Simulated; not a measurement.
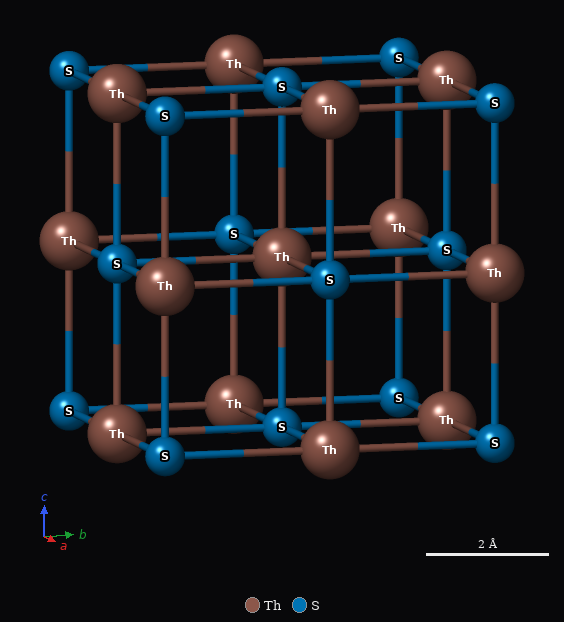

**Figure 1.** The input geometry (ball-and-stick view of the cell 4 times as large as that of the calculation, set on its symmetry axes, seen slightly off an axis). Near neighbours in the crystal (not all of them lie inside the picture): Th has 6 S at 2.83 Å; S has 6 Th at 2.83 Å.

Run report: ThS, single-point calculation

System: ThS (Fm-3m, 2 atoms in the cell).
Method: DFT PBEsol, scalar-relativistic, plane waves, PAW, no spin polarisation.

It belongs to a series of runs on one base structure; here: volume 22.682 Å³/atom.

## The input
```yaml
crystal:
  lattice:
    - [0.0, 2.8306956348, 2.8306956348]
    - [2.8306956348, 0.0, 2.8306956348]
    - [2.8306956348, 2.8306956348, 0.0]
  atoms:
    - { symbol: Th, position: [0.5, 0.5, 0.5] }
    - { symbol: S, position: [0.0, 0.0, 0.0] }
basis:
  ecutwfc: 420
  ecutrho_ratio: 4
kpoints:
  mp_grid: { grid: [12, 12, 12] }
hamiltonian:
  xc: pbesol
scf:
  occupations: { method: gaussian, width: 0.05 }
output:
  forces: true
  stress: true
  eigenvalues: true
```

Machine: 8 threads of AMD EPYC (Zen 3), 32 GiB of memory available, shared host.

Launched with:
```bash
dft run input.yaml --threads 8 --pin off --max-ram 15360MiB --backend cpu --events-out ev --progress --plain --runs-dir out
```

## What the program printed
```
Engine: dft, x86_64-unknown-linux-gnu
Pseudopotentials: kind: paw
Pseudopotential: Th, paw, valence charge 12, recommended cutoff 420 eV (normal), Th.paw
Pseudopotential: S, paw, valence charge 6, recommended cutoff 420 eV (normal), S.paw
Functional definition: PBEsol
  exchange = pbesol_x
  correlation = pbesol_c
Crystal: 2 atoms, lattice volume = 45.364 Å³
Basis set: ecut = 420 eV, 893 PW (Γ), exchange–correlation on 54×54×54 points (8 copies of the dense FFT grid, shifted against one another)
Bands: 13, of which v1, the nominal top of the filled ones, is band 9 counted from 1 (8 counted from 0)
Symmetry: 48 space group operations
Space group: Fm-3m (ITA 225), of the structure as read, at distance tolerance 3.6e-5 Å
k-points: 72 of 1728
Non-local potential: Th, projectors of the file, l = 0: 3, l = 1: 2, l = 2: 2, l = 3: 3
Non-local potential: S, projectors of the file, l = 0: 2, l = 1: 2, l = 2: 2
PAW form: soft (Blöchl's): semilocal exchange-correlation on the pseudo side does not see the compensation charge
PAW frozen core: Th, regenerated for the run's functional, and the local potential with it (the file was generated under x = pbe(κ = 0.804, μ = 0.2195149727645171), c = pbe(β = 0.06672455060314922))
PAW frozen core: S, regenerated for the run's functional, and the local potential with it (the file was generated under x = pbe(κ = 0.804, μ = 0.2195149727645171), c = pbe(β = 0.06672455060314922))
PAW one-centre angular grid: Th, 590 points (default); XC on 64 Gauss nodes
PAW one-centre angular grid: S, 110 points (default); XC on 64 Gauss nodes
Initial density: superposition of atomic densities (neutral atoms: chi_scale 0, normalization atom), corrected by the library's trained network
Initial wavefunctions: pseudopotential atomic-orbital guess
Functional: x = pbesol(κ = 0.804, μ = 0.12345679012345678), c = pbesol(β = 0.046)
SCF iter   1: F=—  HF=-13944.943304 eV  |F-HF|=—  |Δ(HF+E_count)|=         —  Δρ=3.41e-3  dr2=5.31e-3  ethr=1.77e-3  ⟨swp⟩=4.7  Hψ=4811  notcnv=0
preconditioner: auto → Kerker (q_TF=auto, 2.339 Å⁻¹)  [metal: Δε(μ)=0.014 eV  Ē_g=11.870 eV  σ=0.050 eV  W_gap=0.15  n_scr=14 (ndim 8)  ℏωp=22.1 eV  f_vac=0.000  D(μ)=1.46/eV (n_scr^D=14)]
SCF iter   2: F=—  HF=-13944.941864 eV  |F-HF|=—  |Δ(HF+E_count)|=   1.44e-3  Δρ=1.85e-3  dr2=1.22e-3  ethr=2.95e-5  ⟨swp⟩=2.3  Hψ=2138  notcnv=0
SCF iter   3: F=—  HF=-13944.941843 eV  |F-HF|=—  |Δ(HF+E_count)|=   2.08e-5  Δρ=3.09e-4  dr2=3.77e-5  ethr=6.80e-6  ⟨swp⟩=2.4  Hψ=1393  notcnv=0
SCF iter   4: F=—  HF=-13944.941825 eV  |F-HF|=—  |Δ(HF+E_count)|=   1.75e-5  Δρ=1.04e-4  dr2=3.98e-6  ethr=2.10e-7  ⟨swp⟩=2.5  Hψ=1354  notcnv=0
SCF iter   5: F=—  HF=-13944.941825 eV  |F-HF|=—  |Δ(HF+E_count)|=   4.95e-8  Δρ=1.83e-5  dr2=1.41e-7  ethr=2.21e-8  ⟨swp⟩=2.2  Hψ=1361  notcnv=0
SCF iter   6: F=-13944.941825 eV  HF=-13944.941825 eV  |F-HF|=9.59e-10  |Δ(HF+E_count)|=   2.28e-9  Δρ=4.28e-6  dr2=5.85e-9  ethr=5.56e-10  ⟨swp⟩=5.2  Hψ=4270  notcnv=0
SCF 1 converged in 6 iterations: F = -13944.941825 eV  dr2 = 5.85e-9
  greatest PAW one-centre occupation: 0.978 electrons in one spin orbital (limit 2), on the Th atom at site 0 (counted from 0), in its partial waves of l = 0
```

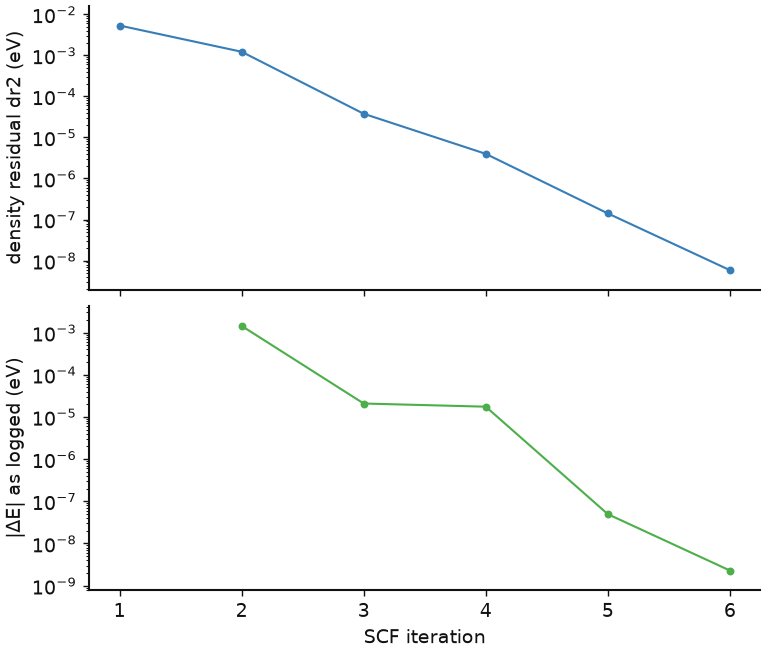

**Figure 2.** Convergence of the self-consistent field: density residual dr2 and size of the energy change against the SCF iteration. The residual falls at every step.

```
SCF converged after 6 iterations
Free energy (F): -13944.941825 eV
Harris-Foulkes:  -13944.941825 eV  (|F-HF|=9.59e-10)
Internal energy: -13944.940052 eV  (E = F + TS)
E sigma→0 (E₀):  -13944.940939 eV
Entropy (-TS):   -0.001773 eV (-0.886 meV/atom)
Fermi energy:    15.101389 eV
--- Per-component energies (eV) ---
  E_band       = 25.061569
  E_kinetic    = 337.908755
  E_local      = -379.563087  (includes V_loc(G=0)·N_el)
  E_nonlocal   = 189.641411
  E_hartree    = 99.625750
  E_xc         = -484.527542
  E_vxc        = -268.520095  (∫ρ·V_xc dr)
  E_paw        = -12459.124908  (= ΣΔE_a)
  E_vpaw       = -53.657831  (= ΣTr[D̂ρ^β])
  E_aug_tail   = 0.000001  (compensation charges beyond the density's cutoff)
  E_ewald      = -1249.099711
  E_core_change = 0.199278  (= ΣΔE_core)
  E_smearing   = -0.001773  (= −TS)
  E_closure    = -0.000000  (closes the sum)
  Σ components = -13944.941825   (vs F -13944.941825, Δ=0.00e0)
--- Forces (eV/Å), atoms counted from 1 ---
  atom   1  Th     0.00000000    -0.00000000    -0.00000000
  atom   2  S     -0.00000000     0.00000000    -0.00000000
  max |Σ_I F_I| component: 5.26e-30 eV/Å
--- Stress (GPa, compression-positive) ---
       -0.534003       0.000000       0.000000
        0.000000      -0.534003       0.000000
       -0.000000      -0.000000      -0.534003
  P = ⅓ Tr σ = -0.5340 GPa (-5.340 kbar)
--- Band table (eV; the first three rows and the last of 72) ---
  k-point 0: bands = ["-24.6369", "-2.3312", "-2.3312", "-2.3312", "0.2838", "11.0537", "11.0537", "11.0537", "14.6042", "14.6042", "14.6042", "15.8486", "15.8486"]
  k-point 1: bands = ["-24.6323", "-2.5310", "-2.3373", "-2.3373", "0.5142", "10.7651", "10.8952", "10.8952", "14.4847", "14.7075", "14.7075", "16.0503", "16.0503"]
  k-point 2: bands = ["-24.6199", "-2.9661", "-2.3541", "-2.3541", "1.0359", "10.1033", "10.5217", "10.5217", "14.3815", "14.9961", "14.9961", "16.4927", "16.4927"]
  k-point 71: bands = ["-24.5467", "-3.1146", "-3.1146", "-3.1071", "1.3946", "9.3743", "11.1112", "11.1112", "14.7453", "14.7453", "16.9909", "16.9909", "17.1030"]
```

## Results in brief

- outcome: converged
- space group (tolerance 0.01 Å): Fm-3m (225)
- electrons treated: 18
- free energy: −13944.9418 eV
- Fermi energy: 15.101 eV
- gap on the k-point mesh: none (metallic)
- pressure: −0.53 GPa
- largest force (length of the vector): under 0.001 eV/Å
- wall time: 0.58 s (CPU time 2.5 s)
- peak memory: 0.47 GiB

## Notes

Spin–orbit coupling is left out, which matters for Th.
